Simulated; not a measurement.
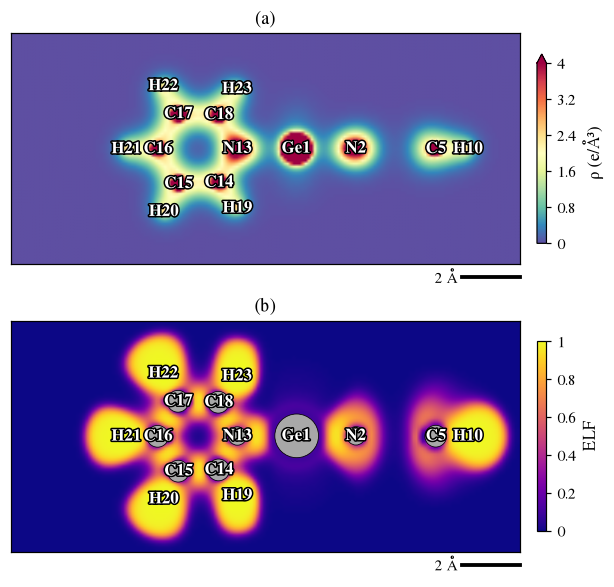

C$_{10}$H$_{10}$F$_{4}$GeN$_{2}$. (a) electron density; (b) electron localisation function on the plane of atoms N13, C18 and H23. Grey discs cover the atomic cores in the ELF map.

Geometry: PBE-D4/def2-SVP.

Theory: RKS PBE0-D4/def2-TZVP.

```yaml
atoms:
  - { symbol: Ge, position_ang: [0.0020, -0.0078, 0.0000] }
  - { symbol: N, position_ang: [-0.0108, -0.0086, 2.0552] }
  - { symbol: C, position_ang: [0.8549, 0.7789, 2.7192] }
  - { symbol: C, position_ang: [0.8707, 0.8089, 4.1171] }
  - { symbol: C, position_ang: [-0.0355, 0.0006, 4.8207] }
  - { symbol: C, position_ang: [-0.9287, -0.8128, 4.1065] }
  - { symbol: C, position_ang: [-0.8880, -0.7921, 2.7089] }
  - { symbol: H, position_ang: [1.5260, 1.3781, 2.0867] }
  - { symbol: H, position_ang: [1.5854, 1.4590, 4.6416] }
  - { symbol: H, position_ang: [-0.0458, 0.0049, 5.9216] }
  - { symbol: H, position_ang: [-1.6527, -1.4593, 4.6225] }
  - { symbol: H, position_ang: [-1.5484, -1.3950, 2.0686] }
  - { symbol: N, position_ang: [0.0134, -0.0018, -2.0552] }
  - { symbol: C, position_ang: [-0.7624, 0.8780, -2.7145] }
  - { symbol: C, position_ang: [-0.7779, 0.9143, -4.1123] }
  - { symbol: C, position_ang: [0.0320, 0.0133, -4.8207] }
  - { symbol: C, position_ang: [0.8322, -0.8955, -4.1113] }
  - { symbol: C, position_ang: [0.7979, -0.8744, -2.7135] }
  - { symbol: H, position_ang: [-1.3627, 1.5447, -2.0783] }
  - { symbol: H, position_ang: [-1.4185, 1.6403, -4.6330] }
  - { symbol: H, position_ang: [0.0400, 0.0198, -5.9216] }
  - { symbol: H, position_ang: [1.4798, -1.6159, -4.6312] }
  - { symbol: H, position_ang: [1.3899, -1.5481, -2.0769] }
  - { symbol: F, position_ang: [1.8027, -0.1120, 0.0094] }
  - { symbol: F, position_ang: [-1.7990, 0.0974, -0.0098] }
  - { symbol: F, position_ang: [0.1065, 1.7937, 0.0038] }
  - { symbol: F, position_ang: [-0.1029, -1.8085, -0.0034] }
```

Describe what can be read from this map.

- The plane passes through Ge, N, C and H nuclei.
- C–N (1.35 Å): the density is about 2.5 e/Å³ at the midpoint; the ELF peaks at about 0.90 between the atoms (a covalent bond).
- C–C (1.40 Å): the density is about 2.1 e/Å³ at the midpoint; the ELF peaks at about 0.95 between the atoms (localised, covalent bonding).
- Ge–N (2.06 Å): ρ is about 0.63 e/Å³ halfway; the ELF peaks at about 0.95 in the valence shell of N, 0.7 Å from its nucleus, and is about 0.55 at the midpoint.
- C–H (1.10 Å): ρ is about 2 e/Å³ halfway; the ELF climbs to about 1 towards the hydrogen, as it does in any bond to H; a covalent bond by its length.

Timing: the PBE0-D4/def2-TZVP single point behind this (27 atoms in its input) took 2.5 s on one NVIDIA H100 GPU, with 2 threads of AMD EPYC 7R13. Command: `dft run in.yaml --threads 2 --pin off --events-out ev --progress --plain --max-ram 22528MiB --backend cuda --devices 0, --max-vram 18GiB`. The host and GPU were shared, and the program was a development build.
